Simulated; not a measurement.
**4 H2O + 1 CH3OH in a periodic box: molecular dynamics**

The plan is to see how the packed molecules move, order and perhaps react. The start is relaxed first. Runs: 300 steps of 0.75 fs under a Langevin thermostat at 350 K; 200 steps of 0.5 fs under a Nosé-Hoover thermostat at 350 K. The molecules were packed at random to 0.711 g/cm³.

All numbers below are computed with an electronic-structure code (DFT PBE, plane waves, PAW, scalar-relativistic, no spin polarisation).

### 1 The structure to begin with

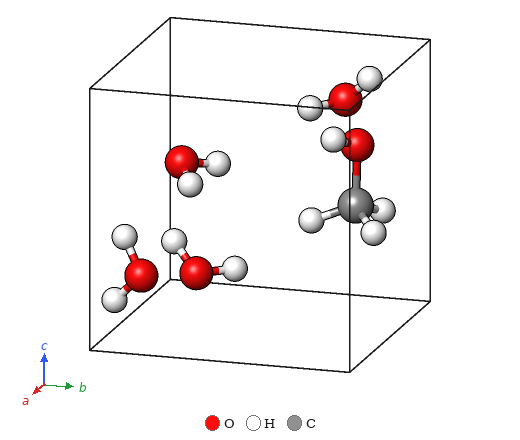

The starting structure, seen slightly off an axis (oxygen red, hydrogen white, carbon grey). Each atom of the cell is drawn once.

The coordinates stand in the first input below.

### 2 Relaxing the start

input.yaml reads:

```yaml
accuracy: low
crystal:
  lattice:
    - [6.241107, 0.0, 0.0]
    - [0.0, 6.241107, 0.0]
    - [0.0, 0.0, 6.241107]
  atoms:
    - { symbol: O, position: [0.9176001, 0.1595094, 0.2636095] }
    - { symbol: H, position: [0.8968759, 0.0498215, 0.1557977] }
    - { symbol: H, position: [0.8891642, 0.0863904, 0.3975099] }
    - { symbol: O, position: [0.4366774, 0.2217416, 0.1478854] }
    - { symbol: H, position: [0.3746644, 0.1172168, 0.2443906] }
    - { symbol: H, position: [0.3333073, 0.3374865, 0.1464498] }
    - { symbol: O, position: [0.4744205, 0.8071197, 0.8698409] }
    - { symbol: H, position: [0.5213559, 0.9147957, 0.971267] }
    - { symbol: H, position: [0.594089, 0.7086565, 0.8615487] }
    - { symbol: O, position: [0.8258663, 0.286542, 0.6824413] }
    - { symbol: H, position: [0.9560426, 0.3592442, 0.6393969] }
    - { symbol: H, position: [0.7139635, 0.3904993, 0.6549652] }
    - { symbol: C, position: [0.1382214, 0.7420258, 0.3697327] }
    - { symbol: O, position: [0.1270684, 0.7450581, 0.5974343] }
    - { symbol: H, position: [-0.0169753, 0.7977262, 0.3123933] }
    - { symbol: H, position: [0.2642751, 0.695801, 0.6513218] }
    - { symbol: H, position: [0.2625355, 0.8495989, 0.3076505] }
    - { symbol: H, position: [0.1663695, 0.5804941, 0.3065239] }
basis:
  ecutwfc: 420.0
kpoints:
  mp_grid: { grid: [1, 1, 1] }
hamiltonian:
  xc: pbe
scf:
  occupations: { method: fermi_dirac, width: 0.05 }
  lower_state_search: "off"
relax:
  f_tol: 0.3
  max_steps: 15
  adjacent_minimum: "off"
```

Run with:

```
$ dft run input.yaml --threads 1 --pin off --max-ram 3072MiB --backend cpu --events-out ev --progress --plain --runs-dir out
```

Log, shortened:

```text
Warning: RAYON_NUM_THREADS=1 ignored (pool sized by the plan → 1); use --threads N
[...]
Pseudopotentials: kind: paw
Pseudopotential: O, paw, valence charge 6, recommended cutoff 420 eV (normal), O.paw
Pseudopotential: H, paw, valence charge 1, recommended cutoff 420 eV (normal), H.paw
Pseudopotential: C, paw, valence charge 4, recommended cutoff 420 eV (normal), C.paw
Functional definition: PBE
[...]
Crystal: 18 atoms, lattice volume = 243.100 Å³
Basis set: ecut = 420 eV, 4729 PW (Γ), exchange–correlation on 90×90×90 points (8 copies of the dense FFT grid, shifted against one another)
Bands: 41, of which v1, the nominal top of the filled ones, is band 23 counted from 1 (22 counted from 0)
Symmetry: 1 space group operations
[...]
relax step   1: F+E_penalty+E_count = -3278.95984079 eV  Δ(F+E_penalty+E_count) = +0.000e0 eV  max|allowed force component| = 5.218e-1 eV/Å  Δτ_max = 0.0000 Å  (6 SCF iters, dr2 threshold 1.00e-4 eV, accepted)
[...]
relax step   4: F+E_penalty+E_count = -3279.79927484 eV  Δ(F+E_penalty+E_count) = -2.325e-1 eV  max|allowed force component| = 1.432e0 eV/Å  Δτ_max = 0.2000 Å  (6 SCF iters, dr2 threshold 1.00e-4 eV, accepted)
[...]
relax step   5: F+E_penalty+E_count = -3280.03545583 eV  Δ(F+E_penalty+E_count) = -2.362e-1 eV  max|allowed force component| = 1.631e0 eV/Å  Δτ_max = 0.1949 Å  (6 SCF iters, dr2 threshold 1.00e-4 eV, accepted)
[...]
SCF iter   1: F=—  HF=-3280.313180 eV  |F-HF|=—  |Δ(HF+E_count)|=         —  Δρ=2.39e-2  dr2=5.20e-1  ethr=1.07e-3  ⟨swp⟩=1.0  Hψ=181  notcnv=0  defer=13
[...]
```

### 3 The log goes on: start relaxed

The log, continued:

```text
SCF iter   2: F=—  HF=-3280.251877 eV  |F-HF|=—  |Δ(HF+E_count)|=   6.13e-2  Δρ=1.15e-2  dr2=1.02e-1  ethr=1.07e-3  ⟨swp⟩=2.0  Hψ=44  notcnv=0  defer=13
SCF iter   3: F=—  HF=-3280.258984 eV  |F-HF|=—  |Δ(HF+E_count)|=   7.11e-3  Δρ=3.08e-3  dr2=1.49e-2  ethr=2.21e-4  ⟨swp⟩=2.0  Hψ=51  notcnv=0  defer=13
SCF iter   4: F=—  HF=-3280.255919 eV  |F-HF|=—  |Δ(HF+E_count)|=   3.07e-3  Δρ=6.90e-4  dr2=5.94e-4  ethr=3.23e-5  ⟨swp⟩=2.0  Hψ=64  notcnv=0  defer=13
SCF iter   5: F=—  HF=-3280.256031 eV  |F-HF|=—  |Δ(HF+E_count)|=   1.12e-4  Δρ=1.76e-4  dr2=5.43e-5  ethr=1.29e-6  ⟨swp⟩=2.0  Hψ=46  notcnv=0  defer=13
SCF iter   6: F=-3280.256034 eV  HF=-3280.256036 eV  |F-HF|=2.30e-6  |Δ(HF+E_count)|=   5.50e-6  Δρ=5.76e-5  dr2=5.81e-6  ethr=1.18e-7  ⟨swp⟩=5.0  Hψ=114  notcnv=0
SCF 6 converged in 6 iterations: F = -3280.256034 eV  dr2 = 5.81e-6
relax step   6: F+E_penalty+E_count = -3280.25603371 eV  Δ(F+E_penalty+E_count) = -2.206e-1 eV  max|allowed force component| = 8.365e-1 eV/Å  Δτ_max = 0.2000 Å  (6 SCF iters, dr2 threshold 1.00e-4 eV, accepted)
iter 1 solved again at ethr=1.01e-3 eV; its pass at ethr=3.10e-3 eV (dr2=4.66e-1 eV) is discarded
SCF iter   1: F=—  HF=-3280.416124 eV  |F-HF|=—  |Δ(HF+E_count)|=         —  Δρ=2.49e-2  dr2=4.92e-1  ethr=1.01e-3  ⟨swp⟩=1.0  Hψ=200  notcnv=0  defer=3
preconditioner: auto → Resta (q_TF=auto, 2.067 Å⁻¹)  ε∞=1.9  [insulator: Δε(μ)=4.236 eV  Ē_g=16.594 eV  σ=0.050 eV  W_gap=1.00  n_scr=32 (ndim 8)  ℏωp=16.2 eV  f_vac=0.407  D(μ)=0.00/eV (n_scr^D=0)  ε∞_Penn≈1.9]
SCF iter   2: F=—  HF=-3280.370941 eV  |F-HF|=—  |Δ(HF+E_count)|=   4.52e-2  Δρ=1.20e-2  dr2=9.84e-2  ethr=1.01e-3  ⟨swp⟩=2.0  Hψ=44  notcnv=0  defer=3
SCF iter   3: F=—  HF=-3280.380061 eV  |F-HF|=—  |Δ(HF+E_count)|=   9.12e-3  Δρ=3.07e-3  dr2=1.50e-2  ethr=2.14e-4  ⟨swp⟩=2.0  Hψ=64  notcnv=0  defer=13
SCF iter   4: F=—  HF=-3280.376947 eV  |F-HF|=—  |Δ(HF+E_count)|=   3.11e-3  Δρ=6.95e-4  dr2=5.83e-4  ethr=3.26e-5  ⟨swp⟩=3.0  Hψ=71  notcnv=0  defer=11
SCF iter   5: F=—  HF=-3280.377073 eV  |F-HF|=—  |Δ(HF+E_count)|=   1.26e-4  Δρ=1.72e-4  dr2=6.49e-5  ethr=1.27e-6  ⟨swp⟩=2.0  Hψ=48  notcnv=0  defer=11
SCF iter   6: F=-3280.377088 eV  HF=-3280.377088 eV  |F-HF|=3.55e-7  |Δ(HF+E_count)|=   1.51e-5  Δρ=4.99e-5  dr2=6.06e-6  ethr=1.41e-7  ⟨swp⟩=5.0  Hψ=109  notcnv=0
SCF 7 converged in 6 iterations: F = -3280.377088 eV  dr2 = 6.06e-6
relax step   7: F+E_penalty+E_count = -3280.37708817 eV  Δ(F+E_penalty+E_count) = -1.211e-1 eV  max|allowed force component| = 6.189e-1 eV/Å  Δτ_max = 0.2000 Å  (6 SCF iters, dr2 threshold 1.00e-4 eV, accepted)
iter 1 solved again at ethr=6.37e-4 eV; its pass at ethr=3.10e-3 eV (dr2=2.93e-1 eV) is discarded
SCF iter   1: F=—  HF=-3280.465510 eV  |F-HF|=—  |Δ(HF+E_count)|=         —  Δρ=1.91e-2  dr2=3.15e-1  ethr=6.37e-4  ⟨swp⟩=1.0  Hψ=176  notcnv=0  defer=11
eigensolver tolerance schedule calibrated: the retry pair's looser diagonalisation under-reported the residual by θ = 0.07 (0.10/decade); ethr = c·dr2/N_el runs at the constant in force after the calibration composes with the one it found (an armed cap, an earlier calibration), c = 9.6e-2
preconditioner: auto → Resta (q_TF=auto, 2.067 Å⁻¹)  ε∞=2.0  [insulator: Δε(μ)=4.262 eV  Ē_g=16.551 eV  σ=0.050 eV  W_gap=1.00  n_scr=32 (ndim 8)  ℏωp=16.2 eV  f_vac=0.400  D(μ)=0.00/eV (n_scr^D=0)  ε∞_Penn≈2.0]
SCF iter   2: F=—  HF=-3280.433356 eV  |F-HF|=—  |Δ(HF+E_count)|=   3.22e-2  Δρ=9.09e-3  dr2=6.76e-2  ethr=6.37e-4  ⟨swp⟩=2.0  Hψ=48  notcnv=0  defer=11
SCF iter   3: F=—  HF=-3280.438046 eV  |F-HF|=—  |Δ(HF+E_count)|=   4.69e-3  Δρ=3.17e-3  dr2=1.70e-2  ethr=1.42e-4  ⟨swp⟩=2.0  Hψ=67  notcnv=0  defer=11
SCF iter   4: F=—  HF=-3280.434159 eV  |F-HF|=—  |Δ(HF+E_count)|=   3.89e-3  Δρ=5.07e-4  dr2=6.00e-4  ethr=3.56e-5  ⟨swp⟩=2.0  Hψ=72  notcnv=0  defer=11
SCF iter   5: F=—  HF=-3280.434290 eV  |F-HF|=—  |Δ(HF+E_count)|=   1.31e-4  Δρ=1.63e-4  dr2=7.21e-5  ethr=1.26e-6  ⟨swp⟩=2.0  Hψ=42  notcnv=0  defer=11
SCF iter   6: F=-3280.434284 eV  HF=-3280.434291 eV  |F-HF|=6.99e-6  |Δ(HF+E_count)|=   1.03e-6  Δρ=8.34e-5  dr2=1.35e-5  ethr=1.51e-7  ⟨swp⟩=5.0  Hψ=112  notcnv=0
SCF 8 converged in 6 iterations: F = -3280.434284 eV  dr2 = 1.35e-5
relax step   8: F+E_penalty+E_count = -3280.43428386 eV  Δ(F+E_penalty+E_count) = -5.720e-2 eV  max|allowed force component| = 1.430e0 eV/Å  Δτ_max = 0.1943 Å  (6 SCF iters, dr2 threshold 1.00e-4 eV, accepted)
iter 1 solved again at ethr=1.27e-3 eV; its pass at ethr=3.10e-3 eV (dr2=5.82e-1 eV) is discarded
SCF iter   1: F=—  HF=-3280.573748 eV  |F-HF|=—  |Δ(HF+E_count)|=         —  Δρ=2.67e-2  dr2=5.86e-1  ethr=1.27e-3  ⟨swp⟩=1.0  Hψ=199  notcnv=0  defer=11
preconditioner: auto → Resta (q_TF=auto, 2.067 Å⁻¹)  ε∞=1.9  [insulator: Δε(μ)=4.301 eV  Ē_g=16.669 eV  σ=0.050 eV  W_gap=1.00  n_scr=32 (ndim 8)  ℏωp=16.2 eV  f_vac=0.401  D(μ)=0.00/eV (n_scr^D=0)  ε∞_Penn≈1.9  vacuum switching on, ρ_ref=2.0e-2 e/Å³]
SCF iter   2: F=—  HF=-3280.505242 eV  |F-HF|=—  |Δ(HF+E_count)|=   6.85e-2  Δρ=1.29e-2  dr2=1.19e-1  ethr=1.27e-3  ⟨swp⟩=3.0  Hψ=52  notcnv=0  defer=11
SCF iter   3: F=—  HF=-3280.507365 eV  |F-HF|=—  |Δ(HF+E_count)|=   2.12e-3  Δρ=2.06e-3  dr2=6.19e-3  ethr=2.58e-4  ⟨swp⟩=2.0  Hψ=52  notcnv=0  defer=11
SCF iter   4: F=—  HF=-3280.506729 eV  |F-HF|=—  |Δ(HF+E_count)|=   6.35e-4  Δρ=6.66e-4  dr2=6.08e-4  ethr=1.35e-5  ⟨swp⟩=2.0  Hψ=61  notcnv=0  defer=11
SCF iter   5: F=—  HF=-3280.506736 eV  |F-HF|=—  |Δ(HF+E_count)|=   6.77e-6  Δρ=1.59e-4  dr2=3.69e-5  ethr=2.17e-7  ⟨swp⟩=4.0  Hψ=138  notcnv=0
SCF iter   6: F=-3280.506739 eV  HF=-3280.506746 eV  |F-HF|=7.56e-6  |Δ(HF+E_count)|=   1.03e-5  Δρ=7.28e-5  dr2=9.69e-6  ethr=8.03e-8  ⟨swp⟩=4.0  Hψ=108  notcnv=0
SCF 9 converged in 6 iterations: F = -3280.506739 eV  dr2 = 9.69e-6
relax step   9: F+E_penalty+E_count = -3280.50673871 eV  Δ(F+E_penalty+E_count) = -7.245e-2 eV  max|allowed force component| = 1.198e-1 eV/Å  Δτ_max = 0.2000 Å  (6 SCF iters, dr2 threshold 1.00e-4 eV, accepted)
iter 1 solved again at ethr=2.11e-8 eV; its pass at ethr=3.10e-3 eV (dr2=9.69e-6 eV) is discarded
SCF iter   1: F=—  HF=-3280.506775 eV  |F-HF|=—  |Δ(HF+E_count)|=         —  Δρ=7.28e-5  dr2=9.70e-6  ethr=2.11e-8  ⟨swp⟩=1.0  Hψ=106  notcnv=0  defer=11
preconditioner: auto → Resta (q_TF=auto, 2.067 Å⁻¹)  ε∞=1.9  [insulator: Δε(μ)=4.228 eV  Ē_g=16.629 eV  σ=0.050 eV  W_gap=1.00  n_scr=32 (ndim 8)  ℏωp=16.2 eV  f_vac=0.405  D(μ)=0.00/eV (n_scr^D=0)  ε∞_Penn≈1.9]
SCF iter   2: F=—  HF=-3280.506744 eV  |F-HF|=—  |Δ(HF+E_count)|=   3.07e-5  Δρ=2.60e-5  dr2=1.16e-6  ethr=2.11e-8  ⟨swp⟩=2.0  Hψ=53  notcnv=0  defer=11
SCF iter   3: F=—  HF=-3280.506744 eV  |F-HF|=—  |Δ(HF+E_count)|=   1.56e-7  Δρ=8.42e-6  dr2=1.33e-7  ethr=2.53e-9  ⟨swp⟩=2.0  Hψ=47  notcnv=0  defer=11
SCF iter   4: F=-3280.506744 eV  HF=-3280.506744 eV  |F-HF|=1.94e-8  |Δ(HF+E_count)|=   1.24e-7  Δρ=3.74e-6  dr2=2.44e-8  ethr=2.17e-10  ⟨swp⟩=4.0  Hψ=113  notcnv=0
SCF 10 converged in 4 iterations: F = -3280.506744 eV  dr2 = 2.44e-8
relax step  10: F+E_penalty+E_count = -3280.50674432 eV  Δ(F+E_penalty+E_count) = -5.613e-6 eV  max|allowed force component| = 1.197e-1 eV/Å  Δτ_max = 0.0000 Å  (4 SCF iters, accepted)
SCF converged after 4 iterations
Free energy (F): -3280.506744 eV
Harris-Foulkes:  -3280.506744 eV  (|F-HF|=1.94e-8)
Internal energy: -3280.506744 eV  (E = F + TS)
E sigma→0 (E₀):  -3280.506744 eV
Fermi energy:    -1.224255 eV
--- Per-component energies (eV) ---
  E_band       = -479.571044
  E_kinetic    = 1131.897855
  E_local      = -4016.176863  (includes V_loc(G=0)·N_el)
  E_nonlocal   = 288.325078
  E_hartree    = 1488.225700
  E_xc         = -520.433830
  E_vxc        = -663.256541  (∫ρ·V_xc dr)
  E_paw        = -899.108130  (= ΣΔE_a)
  E_vpaw       = -196.806255  (= ΣTr[D̂ρ^β])
  E_aug_tail   = -0.002531  (compensation charges beyond the density's cutoff)
  E_ewald      = -753.234022
  E_smearing   = -0.000000  (= −TS)
  E_closure    = 0.000000  (closes the sum)
  Σ components = -3280.506744   (vs F -3280.506744, Δ=0.00e0)
--- Forces (eV/Å), atoms counted from 1 ---
  atom   1  O     -0.07097183     0.01859443     0.05089454
  atom   2  H     -0.02708898    -0.01733113    -0.11368923
  atom   3  H      0.04013447    -0.01587260     0.10595300
  atom   4  O      0.02631688     0.03839057    -0.01318379
  atom   5  H     -0.03302389    -0.00094521    -0.03238481
  atom   6  H     -0.00991304    -0.04736204     0.00769551
  atom   7  O      0.06286014     0.01560688    -0.02580032
  atom   8  H     -0.06405302     0.03546269     0.04997421
  atom   9  H      0.01558481    -0.02447086    -0.02935604
  atom  10  O      0.01143535    -0.01394110    -0.04654286
  atom  11  H     -0.06618505    -0.01930931     0.03472157
  atom  12  H      0.04517574     0.02401489     0.00280739
  atom  13  C     -0.06897530    -0.04800914     0.03816648
  atom  14  O      0.04496821     0.01140387     0.00468142
  atom  15  H     -0.00645605    -0.05417854    -0.02517422
  atom  16  H     -0.04447109    -0.00648277    -0.00171724
  atom  17  H      0.11965714     0.08566264     0.00220388
  atom  18  H      0.02500887     0.01874910    -0.00922230
  max |Σ_I F_I| component: 2.72e-5 eV/Å
--- Relaxed structure (10 steps of the walk, 10 accepted, 0 SCFs on fresh bases) ---
  F+E_penalty+E_count = -3280.50674432 eV   max|allowed force component| = 1.197e-1 eV/Å
  atoms:
    - { symbol: O, position: [0.9714886392286031, 0.12025174892171561, 0.28459625805992717] }
    - { symbol: H, position: [0.8509078630072063, 0.13712745907366272, 0.18831238611286566] }
    - { symbol: H, position: [0.9245078236684774, 0.1946611007332881, 0.41744628347054297] }
    - { symbol: O, position: [0.35408049154310334, 0.1694063791291133, 0.086420530925571] }
    - { symbol: H, position: [0.21361022902867882, 0.1600308992927132, 0.162292342157913] }
    - { symbol: H, position: [0.3490177073882439, 0.30468621947627494, 0.010037758999541803] }
    - { symbol: O, position: [0.44745347060424, 0.7955575613786283, 0.8824410794557855] }
    - { symbol: H, position: [0.41211252282879723, 0.9367293913448086, 0.948563412978096] }
    - { symbol: H, position: [0.5908798531271894, 0.8148563312853061, 0.825944888450741] }
    - { symbol: O, position: [0.8458680161366195, 0.33046352863473, 0.6528930074518285] }
    - { symbol: H, position: [0.950249135403432, 0.4529299232595944, 0.6552247680305398] }
    - { symbol: H, position: [0.7058752986029636, 0.39473637113242493, 0.6329408790316176] }
    - { symbol: C, position: [0.20912592006548572, 0.6679867516987145, 0.41275332892517946] }
    - { symbol: O, position: [0.12754683229110897, 0.6474912849556428, 0.6268328370129392] }
    - { symbol: H, position: [0.07187006506684382, 0.6714411142343776, 0.30322877255551783] }
    - { symbol: H, position: [0.2415916998664646, 0.6989719609334206, 0.7255329620211889] }
    - { symbol: H, position: [0.2948971844777412, 0.8196078623395738, 0.39380005885800773] }
    - { symbol: H, position: [0.3144389476648005, 0.5327918121760108, 0.370897845502197] }
```

Run time: 14 s. Hardware: 1 thread of Arm Neoverse V1, shared host; peak memory 0.33 GiB.

Step by step:

```
step  energy from step 1 (eV/cell)  largest force component (eV/Å)
   1                        0.0000                          0.5218
   2                       -0.3591                          1.3778
   3                       -0.6070                          1.8775
   4                       -0.8394                          1.4316
   5                       -1.0756                          1.6309
   6                       -1.2962                          0.8365
   7                       -1.4172                          0.6189
   8                       -1.4744                          1.4296
   9                       -1.5469                          0.1198
  10                       -1.5469                          0.1197
```

Step 1 is the start. Step 10 solves the same geometry again.

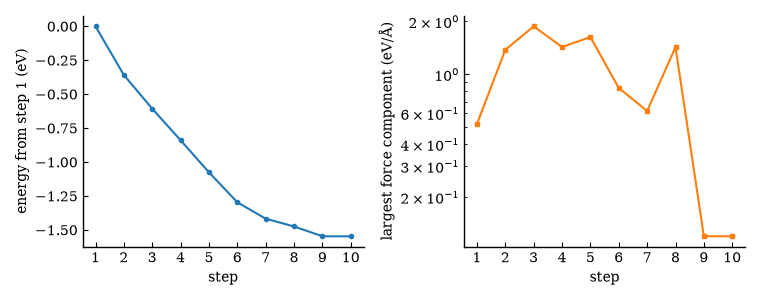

Energy and largest force along the relaxation.

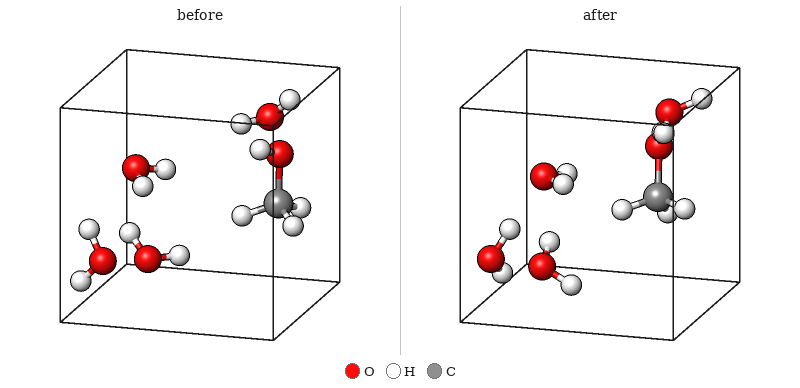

The structure before (left) and after (right), drawn at the same scale. Each atom of the cell is drawn once.

The atom that moved most is H5, by 1.16 Å.

### 4 Run 1

300 steps of 0.75 fs under a Langevin thermostat at 350 K, from the relaxed start.

input.yaml reads:

```yaml
accuracy: low
crystal:
  lattice:
    - [6.241107, 0.0, 0.0]
    - [0.0, 6.241107, 0.0]
    - [0.0, 0.0, 6.241107]
  atoms:
    - { symbol: O, position: [0.97148864, 0.12025175, 0.28459626] }
    - { symbol: H, position: [0.85090786, 0.13712746, 0.18831239] }
    - { symbol: H, position: [0.92450782, 0.1946611, 0.41744628] }
    - { symbol: O, position: [0.35408049, 0.16940638, 0.08642053] }
    - { symbol: H, position: [0.21361023, 0.1600309, 0.16229234] }
    - { symbol: H, position: [0.34901771, 0.30468622, 0.01003776] }
    - { symbol: O, position: [0.44745347, 0.79555756, 0.88244108] }
    - { symbol: H, position: [0.41211252, 0.93672939, 0.94856341] }
    - { symbol: H, position: [0.59087985, 0.81485633, 0.82594489] }
    - { symbol: O, position: [0.84586802, 0.33046353, 0.65289301] }
    - { symbol: H, position: [0.95024914, 0.45292992, 0.65522477] }
    - { symbol: H, position: [0.7058753, 0.39473637, 0.63294088] }
    - { symbol: C, position: [0.20912592, 0.66798675, 0.41275333] }
    - { symbol: O, position: [0.12754683, 0.64749128, 0.62683284] }
    - { symbol: H, position: [0.07187007, 0.67144111, 0.30322877] }
    - { symbol: H, position: [0.2415917, 0.69897196, 0.72553296] }
    - { symbol: H, position: [0.29489718, 0.81960786, 0.39380006] }
    - { symbol: H, position: [0.31443895, 0.53279181, 0.37089785] }
basis:
  ecutwfc: 420.0
kpoints:
  mp_grid: { grid: [1, 1, 1] }
hamiltonian:
  xc: pbe
scf:
  occupations: { method: fermi_dirac, width: 0.05 }
  lower_state_search: "off"
md:
  timestep: 0.75
  n_steps: 300
  ensemble: nvt_langevin
  temperature: 350.0
  initial_velocities: maxwell_boltzmann
  seed: 825652
  friction: 0.02
```

Run with:

```
$ dft run input.yaml --threads 1 --pin off --max-ram 3072MiB --backend cpu --events-out ev --progress --plain --runs-dir out
```

Log, shortened:

```text
Warning: md: disabling space-group detection — thermal motion breaks the input geometry's symmetry, so no spatial operation reduces the k-mesh or symmetrises the density; time reversal is kept, so that k and −k are solved as one point where they differ and the mesh holds both, and exact [...]
Warning: RAYON_NUM_THREADS=1 ignored (pool sized by the plan → 1); use --threads N
[...]
Pseudopotentials: kind: paw
Pseudopotential: O, paw, valence charge 6, recommended cutoff 420 eV (normal), O.paw
Pseudopotential: H, paw, valence charge 1, recommended cutoff 420 eV (normal), H.paw
[...]
md step     3: t =     2.25 fs  T =   301.9 K  F+E_penalty+E_count = -3280.28745132 eV  E_kin = 0.702326 eV  (8 SCF iters)
[...]
md step     6: t =     4.50 fs  T =   257.0 K  F+E_penalty+E_count = -3280.21439492 eV  E_kin = 0.598046 eV  (7 SCF iters)
[...]
md step     9: t =     6.75 fs  T =   191.0 K  F+E_penalty+E_count = -3280.00971337 eV  E_kin = 0.444430 eV  (7 SCF iters)
[...]
md step    11: t =     8.25 fs  T =   206.9 K  F+E_penalty+E_count = -3280.02440810 eV  E_kin = 0.481449 eV  (6 SCF iters)
md step    12: t =     9.00 fs  T =   255.7 K  F+E_penalty+E_count = -3280.10783635 eV  E_kin = 0.594911 eV  (7 SCF iters)
```

### 5 The output, continued: dynamics from the start

Output, continued, shortened:

```text
md step    13: t =     9.75 fs  T =   301.3 K  F+E_penalty+E_count = -3280.17780287 eV  E_kin = 0.701121 eV  (6 SCF iters)
[...]
md step    28: t =    21.00 fs  T =   267.3 K  F+E_penalty+E_count = -3279.92670605 eV  E_kin = 0.622008 eV  (6 SCF iters)
[...]
md step    43: t =    32.25 fs  T =   259.8 K  F+E_penalty+E_count = -3279.90760756 eV  E_kin = 0.604465 eV  (6 SCF iters)
[...]
  atom   3  H      0.27613634    -0.06284961     0.55701436
  atom   4  O     -1.82834595    -1.72588260     0.67362678
  atom   5  H      1.72663161     0.37584324     0.13492003
  atom   6  H      0.08227811     1.25742887    -0.72523995
  atom   7  O     -0.93135633    -0.16347184     0.15051116
  atom   8  H     -0.14623722     0.39206347     0.21149566
[...]
--- MD trajectory: 300 steps, t = 0.0 → 225.0 fs ---
  final state: T = 345.8 K   F+E_penalty+E_count = -3279.90142963 eV   E_kin = 0.804617 eV
```

It took 5.5 min on 1 thread of Arm Neoverse V1, shared host; peak memory 0.36 GiB.

(Part 1 of 3 ends here.)
